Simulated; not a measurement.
# Two runs on CHFNa

System: CHFNa, multiplicity 2, SMILES F[CH][Na].
Method of run 1: UKS PBE-D4/def2-TZVPP.

The geometry comes from this level: PBE0-D4/def2-TZVP. Text and figures count atoms from 1; the logs count them from 0 in places.

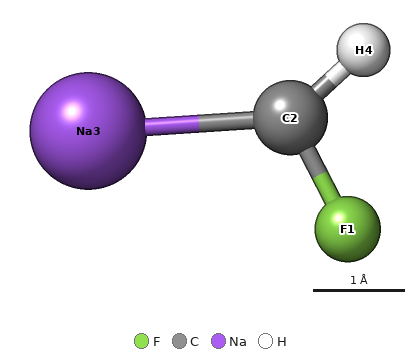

Fig. 1: The input geometry (ball-and-stick view, seen on its broad side; atoms are numbered from 1 in the order of the input). Sticks mark near contacts.

## The input, run 1
```yaml
crystal:
  periodic: [false, false, false]
  atoms:
    - {symbol: F, position_ang: [-0.234467, -1.147089, 0.705292]}
    - {symbol: C, position_ang: [0.241464, 0.001813, 0.078923]}
    - {symbol: Na, position_ang: [-1.305927, 1.064582, -1.167450]}
    - {symbol: H, position_ang: [1.298930, 0.080694, 0.383245]}
basis:
  gaussian: {orbitals: def2-TZVPP}
magnetization: {spin_polarized: true, initial_magnetization: 1}
hamiltonian: {xc: pbe, dispersion: d4}
```

Launched with:
```bash
dft run in.yaml --threads 2 --pin off --events-out ev --progress --plain --max-ram 4352MiB
```

Hardware: 2 threads of Arm Neoverse V2, 95 GiB of memory available, shared host.

## Output (run 1)
```
Functional definition: PBE
  parameter kappa = 0.804
  parameter beta = 0.06672455060314922
  exchange = pbe_x(kappa = kappa, mu = beta*pi^2/3)
  correlation = pbe_c(beta = beta)
672 factors; their error is unknown
mean field evaluation 1: about -8172.4187 eV, gradient 3.2e1 eV
mean field evaluation 2: about -8129.3868 eV, gradient 6.2e1 eV
mean field evaluation 4: about -8178.0120 eV, gradient 4.3e0 eV
mean field evaluation 8: about -8178.1520 eV, gradient 1.7e-1 eV
mean field evaluation 16: about -8178.1403 eV, gradient 1.0e-4 eV
mean field evaluation 32: about -8178.1084 eV, gradient 8.0e-1 eV
mean field -8178.14025939 eV, -300.5411111902 hartree, gradient 7.1e-6 eV, S^2 0.756944; 3 other end points of the search recorded, 0 dependent functions left out
reference -8178.14031543 eV, -300.5411132495 hartree; 14, 13 occupied and 94, 95 virtual orbitals, 672 factors
Total energy: -8178.17806326 eV, -300.5425004564 hartree
```

For run 2 the input was changed thus:
```diff
-    - {symbol: F, position_ang: [-0.234467, -1.147089, 0.705292]}
-    - {symbol: C, position_ang: [0.241464, 0.001813, 0.078923]}
-    - {symbol: Na, position_ang: [-1.305927, 1.064582, -1.167450]}
-    - {symbol: H, position_ang: [1.298930, 0.080694, 0.383245]}
+    - {symbol: F, position_ang: [-0.234985, -1.144105, 0.708292]}
+    - {symbol: C, position_ang: [0.242231, 0.002574, 0.078698]}
+    - {symbol: Na, position_ang: [-1.307907, 1.063049, -1.166942]}
+    - {symbol: H, position_ang: [1.300662, 0.078482, 0.379952]}
```

Predict how the results change.

The energy is the same within 0.01 kcal/mol.

## Output (run 2)
```
Functional definition: PBE
  parameter kappa = 0.804
  parameter beta = 0.06672455060314922
  exchange = pbe_x(kappa = kappa, mu = beta*pi^2/3)
  correlation = pbe_c(beta = beta)
672 factors; their error is unknown
mean field evaluation 1: about -8172.4191 eV, gradient 3.2e1 eV
mean field evaluation 2: about -8129.3815 eV, gradient 6.2e1 eV
mean field evaluation 4: about -8178.0120 eV, gradient 4.3e0 eV
mean field evaluation 8: about -8178.1519 eV, gradient 1.7e-1 eV
mean field evaluation 16: about -8178.1402 eV, gradient 1.0e-4 eV
mean field evaluation 32: about -8178.1089 eV, gradient 7.9e-1 eV
mean field -8178.14019108 eV, -300.5411086796 hartree, gradient 7.1e-6 eV, S^2 0.756945; 3 other end points of the search recorded, 0 dependent functions left out
reference -8178.14024711 eV, -300.5411107387 hartree; 14, 13 occupied and 94, 95 virtual orbitals, 672 factors
Total energy: -8178.17798979 eV, -300.5424977566 hartree
```

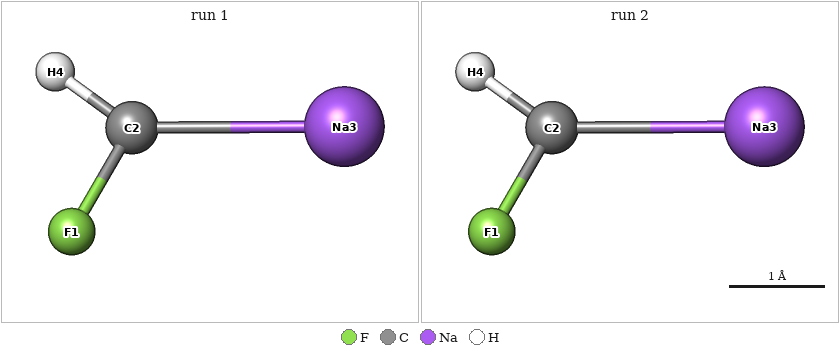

Fig. 2: The two input geometries at one scale (ball-and-stick view, seen at an oblique angle). The atoms keep their places after the best rigid fit (all moves are under 0.005 Å).

## The two runs side by side

| quantity | run 1 | run 2 |
| --- | --- | --- |
| outcome | converged | converged |
| total energy (hartree) | −300.542500 | −300.542498 |
| ⟨S²⟩ | 0.757 | 0.757 |
| basis functions | 108 | 108 |
| wall time (shared host) | 2.5 s | 2.5 s |
